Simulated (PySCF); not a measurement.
# Run report: B2NH7, single-point calculation

B2NH7, computed with HF/6-31G*, RHF (PySCF 2.14.0).

The geometry comes from this level: GFN2-xTB.

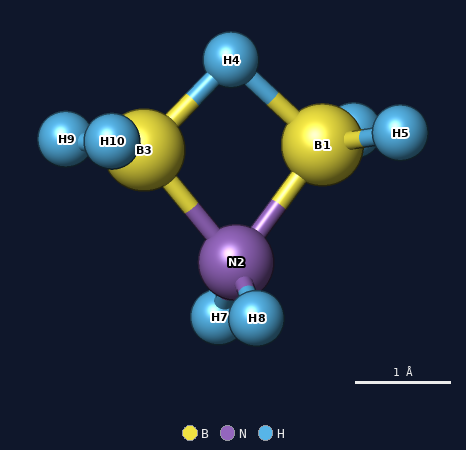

The structure as given in the input (ball-and-stick view, seen at a tilt; atoms are numbered from 1 in the order of the input).

### Key numbers

```json
{"quantity": "outcome", "value": "converged"}
{"quantity": "total energy", "value": "−107.903169 hartree"}
{"quantity": "basis functions", "value": "56"}
{"quantity": "HOMO", "value": "−12.45 eV"}
{"quantity": "LUMO", "value": "5.22 eV"}
{"quantity": "dipole moment", "value": "2.88 D"}
{"quantity": "hardware", "value": "1 thread of Arm Neoverse V1, 24 GiB of memory available, shared host"}
{"quantity": "wall time", "value": "0.94 s"}
{"quantity": "peak memory", "value": "0.11 GiB"}
```

### Input (calc.py)
```python
from pyscf import gto, scf

mol = gto.Mole()
mol.atom = '''
B      0.610040     0.718790    -0.405110
N     -0.689730     0.383640     0.370470
B     -0.073060    -1.016690     0.116980
H      0.997740    -0.555620    -0.537630
H      0.411470     1.135930    -1.489330
H      1.420560     1.261220     0.256260
H     -0.739630     0.691800     1.330740
H     -1.562120     0.586200    -0.095940
H      0.317500    -1.537810     1.099080
H     -0.692760    -1.667450    -0.645510
'''
mol.spin = 0
mol.max_memory = 1860
mol.verbose = 3
mol.basis = '6-31g*'
mol.build()

hf = scf.RHF(mol)
hf.conv_tol = 1e-10
hf.kernel()
if not hf.converged:
    hf = hf.newton().run(hf.mo_coeff, hf.mo_occ)

e_tot = hf.e_tot
print('E = %.10f Eh' % e_tot)
```

Run as:
```bash
OMP_NUM_THREADS=1 python calc.py
```

### What the program printed
```
converged SCF energy = -107.903169281654
E = -107.9031692817 Eh
```

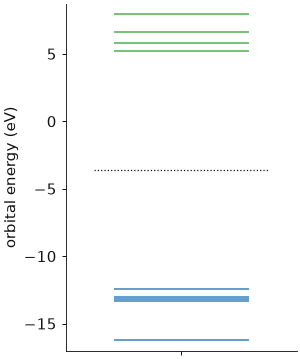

Orbital energies near the frontier; the dotted line parts filled from empty levels, and levels within 0.02 eV of each other stand side by side. Highest filled −12.45 eV, lowest empty 5.22 eV, 17.67 eV apart.
